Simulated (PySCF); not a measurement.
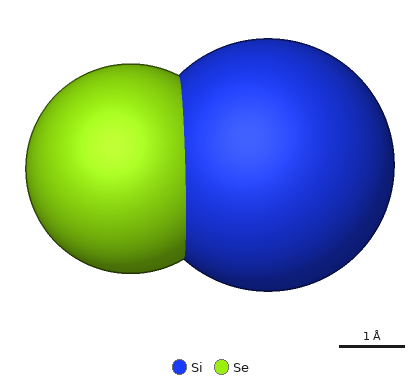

A diatomic species, drawn at its PBE0/3-21G bond length. Charge 0, singlet. Program: PySCF 2.14.0; non-relativistic.

Give the equilibrium distance, the harmonic wavenumber and the dissociation energy to ground-configuration atoms with CAM-B3LYP/3-21G; CCSD(T)/3-21G; HF/3-21G; MP2/3-21G; PBE/3-21G; PBE0/3-21G; SCS-MP2/3-21G; r2SCAN/3-21G; revPBE/3-21G.

The species is SiSe.

| level | r_e (Å) | ω_e (cm⁻¹) | D_e (eV) |
| --- | --- | --- | --- |
| CAM-B3LYP/3-21G | 2.118 | 544 | 4.32 |
| CCSD(T)/3-21G | 2.184 | 471 | 3.99 |
| HF/3-21G | 2.117 | 559 | 1.94 |
| MP2/3-21G | 2.180 | 482 | 3.95 |
| PBE/3-21G | 2.163 | 496 | 5.11 |
| PBE0/3-21G | 2.138 | 525 | 4.60 |
| SCS-MP2/3-21G | 2.176 | 487 | 3.85 |
| r2SCAN/3-21G | 2.148 | 513 | 4.89 |
| revPBE/3-21G | 2.170 | 491 | 4.84 |

The run warned: large T1 diagnostic.
